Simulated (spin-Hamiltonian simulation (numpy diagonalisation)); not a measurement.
# Muonium with an anisotropic coupling

Computed from the exact levels of a muon and an electron spin that couple to one another. The muon's hyperfine coupling is 332 MHz along its axis and 245 MHz across it; the field makes 90° with the axis. In the right-hand plot larger points have a larger amplitude, and those under 0.02 are left out.

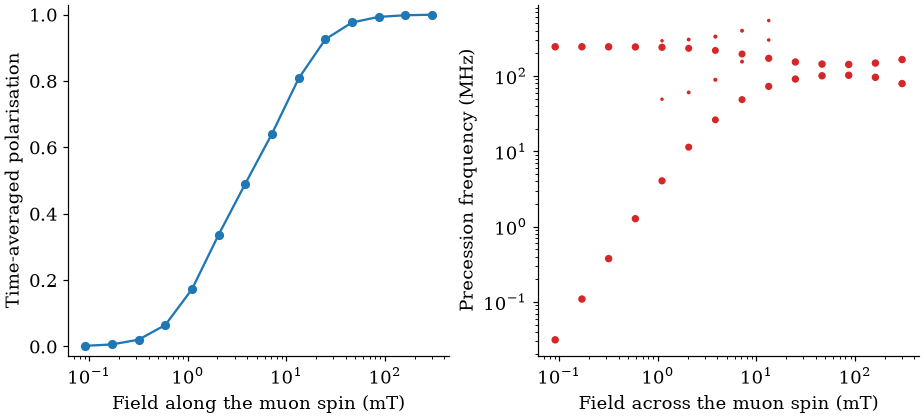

At the lowest field the muon keeps 0 % of its polarisation on average; at 300 mT along its spin it keeps 100 %. The field decouples it from the electron. At 300 mT across the spin two frequencies remain, 79.433 and 165.57 MHz. Their sum, 245.0 MHz, is the coupling for this field direction, √(A∥² cos²θ + A⊥² sin²θ).
